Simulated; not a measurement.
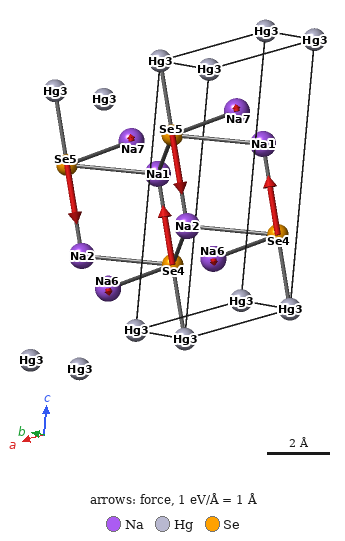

Starting geometry of solid Na$_{4}$HgSe$_{2}$ (a generated structure, set up in R-3m) with the computed forces as red arrows. Style: ball-and-stick. Shown: the cell of the calculation, repeated 2 × 1 × 1 with one cell outlined, from a free direction.

The start is a swapped structure.

Level of theory: DFT, PAW plane waves, PBE.

Input file:
```yaml
crystal:
  lattice:
    - [5.209524, 0.0, 0.0]
    - [-2.604762, 4.511585, 0.0]
    - [0.0, -3.00772, 8.823663]
  atoms:
    - { symbol: Na, position: [0.2075, 0.415, 0.6225] }
    - { symbol: Na, position: [0.7925, 0.585, 0.3775] }
    - { symbol: Hg, position: [0.0, 0.0, 0.0] }
    - { symbol: Se, position: [0.0933, 0.1866, 0.2799] }
    - { symbol: Se, position: [0.9067, 0.8134, 0.7201] }
    - { symbol: Na, position: [0.4019, 0.8038, 0.2057] }
    - { symbol: Na, position: [0.5981, 0.1962, 0.7943] }
  symmetry: { tolerance: 0.0003 }
kpoints:
  mp_grid: { grid: [6, 6, 6], shift: [0, 0, 0] }
magnetization:
  spin_polarized: false
scf:
  occupations: { method: fermi_dirac }
  lower_state_search: "off"
hamiltonian:
  pseudopotentials: { kind: paw }
  xc: pbe
basis:
  ecutwfc: 420
  fft_grid_basis: typed
relax:
  max_steps: 80
  f_tol: 0.03
output:
  forces: true
  stress: true
  eigenvalues: true
  bader: true
  populations: true
  elf: true
  write_potential: true
  volumetric_format: npy
  dos:
    e_range: [-12, 8]
    de: 0.05
    projected: { site_lists: { Hg: [Hg], Na: [Na], Se: [Se] } }
  write_density: true
checkpoint:
  read: saved_state
```

Run as
```bash
dft run input.yaml --threads 2 --pin off --max-ram 2560MiB --backend cpu --events-out ev --progress --plain --runs-dir out
```

### Is this structure relaxed? If not, where do the atoms go?

It isn't relaxed: the largest force vector, on Se atoms, is 1.99 eV/Å. The atoms end up moving mostly along the starting forces (cosine between the two patterns 0.94). Over 5 geometry steps the energy falls by 0.772 eV per cell of the calculation. The largest force component goes from 2 to 0.0045 eV/Å. The largest moves, 0.39 Å, are those of Se4 and Se5. Se4 goes along [1 2 3]. Largest moves by element: Se 0.39 Å, Na 0.12 Å. Hg stays in place. The cell stays as it was. Some distances before and after: Hg3–Se4 2.470 → 2.857 Å, Na1–Se4 3.023 → 2.751 Å, Se4–Na6 3.078 → 3.184 Å, Na1–Se5 3.129 → 3.029 Å. Among the angles between lasting bonds that change: Se4–Na1–Se5 106.0° → 96.8°, Se5–Na1–Se5 112.7° → 118.6°, Se4–Na6–Se4 115.6° → 109.8°. The space group stays R-3m (No. 166). The run took about 3 core-minutes on a shared host.
